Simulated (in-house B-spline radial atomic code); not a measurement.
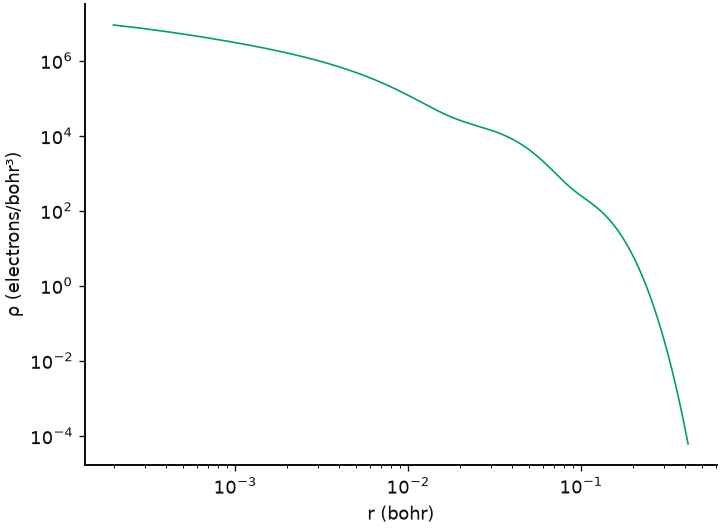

The Md⁸⁹⁺ ion in the configuration [Ne] 3s2. All numbers are computed, not measured: Dirac-Hartree-Fock, average of configuration, Fermi nucleus, basis-set limit (an in-house B-spline radial code).

The plot shows the electron density ρ(r) on a logarithmic scale.

Read the plot.

The density falls from 8.9×10⁶ electrons/bohr³ at the inner end (r = 0.00020 bohr) to 0.001 at r = 0.367 bohr, a common measure of the size of an atom or ion. The highest occupied orbital, 3s (⟨r⟩ = 0.119 bohr, −15.27 keV), is also the most diffuse and sets the fall-off far out: over the last part drawn ln ρ falls by 57 per bohr, against 2√(−2ε) = 67 for the pure exponential. The steps in the slope mark the shells; the radial density has its minima at 0.017 bohr.

Timing: a run of the calculation behind this took 0.34 s (wall time) on one thread (processor not recorded).
